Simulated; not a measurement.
# Ionisation energy of AlCl₃ bilayer

AlCl₃ bilayer between vacuum on both sides (PBE-D4, 12 × 12 k-points in the plane). The curve is the electrostatic potential energy of an electron, averaged over planes parallel to the surface; zero is the valence edge.

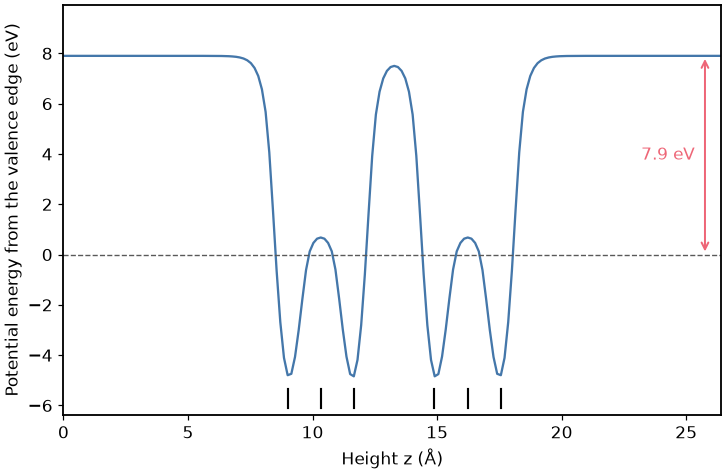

Away from the layers the potential is flat, and its height above the valence edge is the ionisation energy: 7.9 eV on both faces. The ticks at the foot mark the six atomic layers, 8.6 Å from the first to the last. Near the atoms the curve depends on how their cores are smoothed; only its flat parts count here. PBE puts the valence edge too high as a rule, so measured ionisation energies tend to be larger. Whether such a sheet can be made isn't tested here.

Values given without a source come from calculations.

Cost of the run (SCF, bands and DOS, PBE-D4, AlCl3, 16 atoms, k-mesh 12×12×1, cutoff 420 eV): 77 s of wall time on 4 threads of Intel Xeon Platinum 8488C (Sapphire Rapids), shared host.
